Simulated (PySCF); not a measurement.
# What a change does: single-point calculation on C$_{5}$H$_{5}$Nd

System: C$_{5}$H$_{5}$Nd, charge +3.
Method of the first run: RKS PBE0, Nd lcecp-2-SVP with ECP48, C def2-SVP, H def2-SVP; non-relativistic Hamiltonian with a scalar-relativistic core potential; density fitting (PySCF 2.14.0).

Text and figures count atoms from 1; the logs count them from 0 in places.

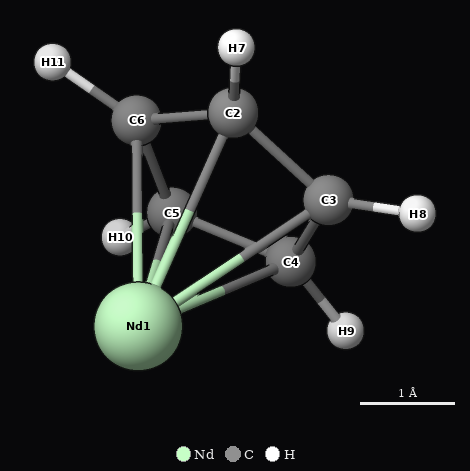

The structure (ball-and-stick view, seen at a tilt; atoms are numbered from 1 in the order of the input). Sticks mark near contacts. Bond lengths as drawn: C–C 1.42 Å, C–H 1.09 Å and C–Nd 2.50 Å.

## The input, the first run
```python
mol = gto.M(atom='''
Nd     0.00000     0.00000     0.00000
C      1.21000     0.00000     2.19050
C      0.37390     1.15080     2.19050
C     -0.97890     0.71120     2.19050
C     -0.97890    -0.71120     2.19050
C      0.37390    -1.15080     2.19050
H      2.30000     0.00000     2.24050
H      0.71070     2.18740     2.24050
H     -1.86070     1.35190     2.24050
H     -1.86070    -1.35190     2.24050
H      0.71070    -2.18740     2.24050''',
    basis={'Nd': 'lcecp-2-SVP', 'C': 'def2-SVP', 'H': 'def2-SVP'},
    ecp={'Nd': 'lcecp-2-SVP'},
    charge=3, spin=0)
mf = dft.RKS(mol, xc='PBE0')
mf.grids.atom_grid = (50, 194)  # f atoms: at least (60, 302), unpruned
mf = mf.density_fit()  # Nd AutoAux, C def2-universal-JKFIT, H def2-universal-JKFIT
mf.conv_tol = 1e-08; mf.max_cycle = 55
mf.kernel(dm0)
```

The script is an equivalent of the set-up of the self-consistent field. The run itself was carried out by a driver, which started from the orbitals of the step before it where there was one and computed the further properties.

Launched with:
```bash
OMP_NUM_THREADS=2 python <driver script>
```

Hardware: 2 threads of Intel Xeon @ 2.90GHz (Ice Lake), 16 GiB of memory available, shared host.

## Output (the first run)
```
init E= -229.049096049033
  HOMO = -1.03626506001474  LUMO = -0.833807106351948  gap/eV = 5.50916
cycle= 1 E= -231.225152654347  delta_E= -2.18  |g|= 1.36  |ddm|= 4.68
cycle= 2 E= -216.845589082617  delta_E= 14.4  |g|= 5.79  |ddm|=  8.6
  HOMO = -0.798968497692585  LUMO = -0.647133219944836  gap/eV = 4.13165
cycle= 3 E= -231.680304873113  delta_E= -14.8  |g|= 0.566  |ddm|= 8.25
  HOMO = -0.894367036958467  LUMO = -0.794280347629304  gap/eV = 2.72350
cycle= 4 E= -231.745415098391  delta_E= -0.0651  |g|= 0.371  |ddm|= 1.61
  HOMO = -0.882253730736008  LUMO = -0.748970431826005  gap/eV = 3.62682
cycle= 5 E= -231.793003261911  delta_E= -0.0476  |g|= 0.0691  |ddm|= 0.521
  HOMO = -0.881596859338455  LUMO = -0.738780223871149  gap/eV = 3.88624
cycle= 6 E= -231.79496073283  delta_E= -0.00196  |g|= 0.0175  |ddm|= 0.111
  HOMO = -0.882093418115154  LUMO = -0.737535807830751  gap/eV = 3.93361
cycle= 7 E= -231.795054941882  delta_E= -9.42e-05  |g|= 0.00179  |ddm|= 0.0242
  HOMO = -0.88222182479607  LUMO = -0.737662437455418  gap/eV = 3.93366
cycle= 8 E= -231.795055840958  delta_E= -8.99e-07  |g|= 0.00075  |ddm|= 0.00305
  HOMO = -0.882227504913445  LUMO = -0.737648494189116  gap/eV = 3.93420
cycle= 9 E= -231.795055970442  delta_E= -1.29e-07  |g|= 0.000175  |ddm|= 0.000874
  HOMO = -0.882222418687727  LUMO = -0.737650856268746  gap/eV = 3.93399
cycle= 10 E= -231.795055979999  delta_E= -9.56e-09  |g|= 2.88e-05  |ddm|= 0.000219
  HOMO = -0.882221426602962  LUMO = -0.737659656452617  gap/eV = 3.93373
Extra cycle  E= -231.795055978885  delta_E= 1.11e-09  |g|= 6.34e-05  |ddm|= 0.000145
converged SCF energy = -231.795055978885
```

For the second run the input was changed thus:
```diff
-Nd     0.00000     0.00000     0.00000
-C      1.21000     0.00000     2.19050
-C      0.37390     1.15080     2.19050
-C     -0.97890     0.71120     2.19050
-C     -0.97890    -0.71120     2.19050
-C      0.37390    -1.15080     2.19050
-H      2.30000     0.00000     2.24050
-H      0.71070     2.18740     2.24050
-H     -1.86070     1.35190     2.24050
-H     -1.86070    -1.35190     2.24050
-H      0.71070    -2.18740     2.24050''',
+Nd     0.00000    -0.00000    -0.70256
+C      1.21703    -0.00000     1.53086
+C      0.37609     1.15746     1.53086
+C     -0.98459     0.71535     1.53086
+C     -0.98460    -0.71535     1.53086
+C      0.37608    -1.15746     1.53086
+H      2.32054    -0.00001     1.55711
+H      0.71709     2.20696     1.55711
+H     -1.87735     1.36398     1.55711
+H     -1.87736    -1.36397     1.55711
+H      0.71708    -2.20696     1.55711''',
```

Predict how the results change.

With the same method and basis, the second run lies 1.1 kcal/mol lower. The HOMO goes from −24.01 to −23.83 eV. The LUMO goes from −20.07 to −19.98 eV. The SCF takes 11 iterations against 10.

## Output (the second run)
```
init E= -228.960383843791
  HOMO = -1.02449856480509  LUMO = -0.824955911756062  gap/eV = 5.42983
cycle= 1 E= -231.225284459222  delta_E= -2.26  |g|= 1.35  |ddm|=  4.6
cycle= 2 E= -216.260151964982  delta_E=   15  |g|= 5.77  |ddm|= 8.73
  HOMO = -0.793736867796824  LUMO = -0.645457665925448  gap/eV = 4.03488
cycle= 3 E= -231.68187808247  delta_E= -15.4  |g|= 0.556  |ddm|= 8.38
  HOMO = -0.890177973480648  LUMO = -0.793800819047385  gap/eV = 2.62256
cycle= 4 E= -231.739297045562  delta_E= -0.0574  |g|= 0.395  |ddm|= 1.62
  HOMO = -0.875916401338786  LUMO = -0.746979353272918  gap/eV = 3.50856
cycle= 5 E= -231.793912897322  delta_E= -0.0546  |g|= 0.0822  |ddm|= 0.534
  HOMO = -0.8752812010422  LUMO = -0.735818740302613  gap/eV = 3.79497
cycle= 6 E= -231.796665115933  delta_E= -0.00275  |g|= 0.0214  |ddm|= 0.124
  HOMO = -0.875777457719201  LUMO = -0.73425216818365  gap/eV = 3.85110
cycle= 7 E= -231.796813404251  delta_E= -0.000148  |g|= 0.00217  |ddm|= 0.0291
  HOMO = -0.875903797880316  LUMO = -0.734362019588388  gap/eV = 3.85155
cycle= 8 E= -231.796814721496  delta_E= -1.32e-06  |g|= 0.000964  |ddm|= 0.00363
  HOMO = -0.875911686335828  LUMO = -0.734341040166869  gap/eV = 3.85233
cycle= 9 E= -231.796814937387  delta_E= -2.16e-07  |g|= 0.000209  |ddm|= 0.0011
  HOMO = -0.875904549633675  LUMO = -0.734343077895275  gap/eV = 3.85208
cycle= 10 E= -231.796814951438  delta_E= -1.41e-08  |g|= 3.73e-05  |ddm|= 0.000255
  HOMO = -0.875905010297233  LUMO = -0.734347273999755  gap/eV = 3.85198
cycle= 11 E= -231.796814952059  delta_E= -6.21e-10  |g|= 4.63e-06  |ddm|= 7.02e-05
  HOMO = -0.875904933292013  LUMO = -0.734348102243992  gap/eV = 3.85196
Extra cycle  E= -231.796814952058  delta_E= 1.25e-12  |g|= 8.39e-06  |ddm|= 2.44e-05
converged SCF energy = -231.796814952058
```

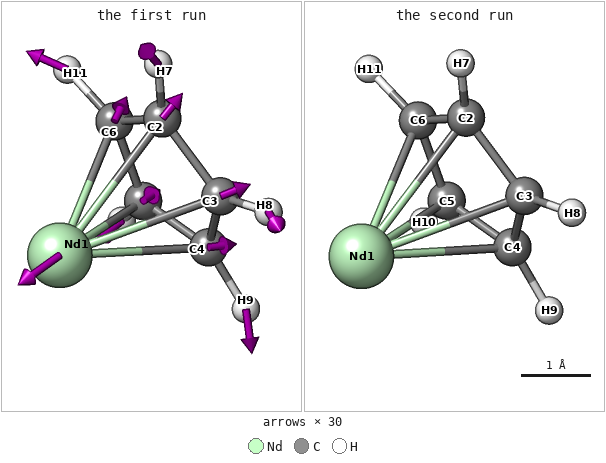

The two input geometries at one scale (ball-and-stick view, seen at a tilt). The pink arrows on the first give the shifts of the atoms after the best rigid fit, magnified 30 times. The largest move after the best rigid fit is that of Nd1, 0.028 Å. By element the largest moves are Nd 0.028 Å, H 0.022 Å, C 0.016 Å. Among the contacts that change: Nd1–C2 2.502 → 2.543 Å, C2–H7 1.091 → 1.104 Å, C2–C3 1.422 → 1.431 Å.

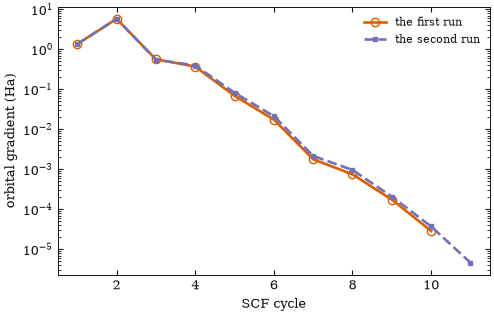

Convergence of the two runs: orbital gradient against the SCF cycle. The first run takes 10 cycles in all, and the second run takes 11.

## The two runs side by side

| quantity | the first run | the second run |
| --- | --- | --- |
| outcome | converged | converged |
| total energy (hartree) | −231.795056 | −231.796815 |
| HOMO (eV) | −24.01 | −23.83 |
| LUMO (eV) | −20.07 | −19.98 |
| SCF iterations | 10 | 11 |
| basis functions | 125 | 125 |
| wall time (shared host) | 4.4 s | 3.1 s |
